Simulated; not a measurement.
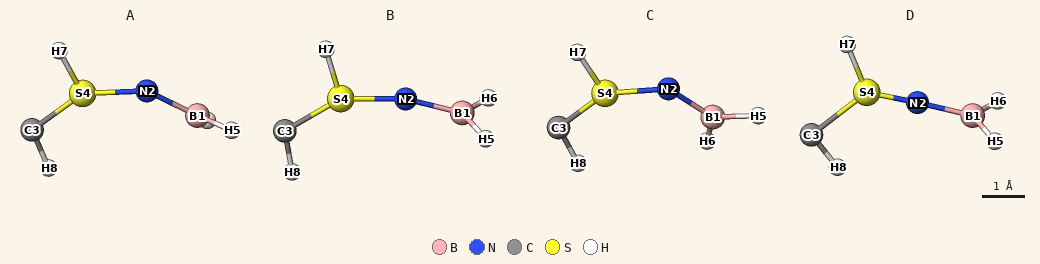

4 geometries from one relaxation of CH$_{4}$BNS, in shuffled order. A ball-and-stick model, seen at a tilt.



Level of theory: RKS PBE-D4/def2-SVP. Settings: force threshold 0.03 eV/Å; at most 250 steps.

**Put them in the order of the run, from the start to the converged end.**

D, B, A, C. They are steps 0, 5, 18, 30, at +122.8 kcal/mol, +6.22 kcal/mol, +3.12 kcal/mol relative to the last. After 26 accepted moves (30 points after the start) the energy has fallen by 122.8 kcal/mol. Largest force component: 33 eV/Å at the start, 0.024 eV/Å at the end. The line search rejected the trial steps at points 9, 20, 25, 27 of the run, counted from 0. The forces were under the threshold at step 10 (counted from 0), but the run went on from there. H6 moves most after the best rigid fit: 1.20 Å. By element the largest moves are H 1.20 Å, N 0.78 Å, C 0.35 Å, B 0.11 Å, S 0.05 Å. Among the contacts that change: N2–S4 1.237 → 1.621 Å, C3–S4 1.759 → 1.613 Å, B1–N2 1.357 → 1.420 Å, C3–H8 1.060 → 1.117 Å. Among the angles between lasting bonds that change: B1–N2–S4 178.1° → 119.9°, N2–S4–C3 126.6° → 149.1°, N2–S4–H7 122.1° → 103.1°.

Cost: the run behind this (8 atoms in its input) took 68 s of wall time on 2 threads of Intel Xeon Platinum 8259CL. The command was `dft run in.yaml --threads 2 --pin off --events-out ev --progress --plain --max-ram 4352MiB`. The host was shared with other jobs. The program was a development build.
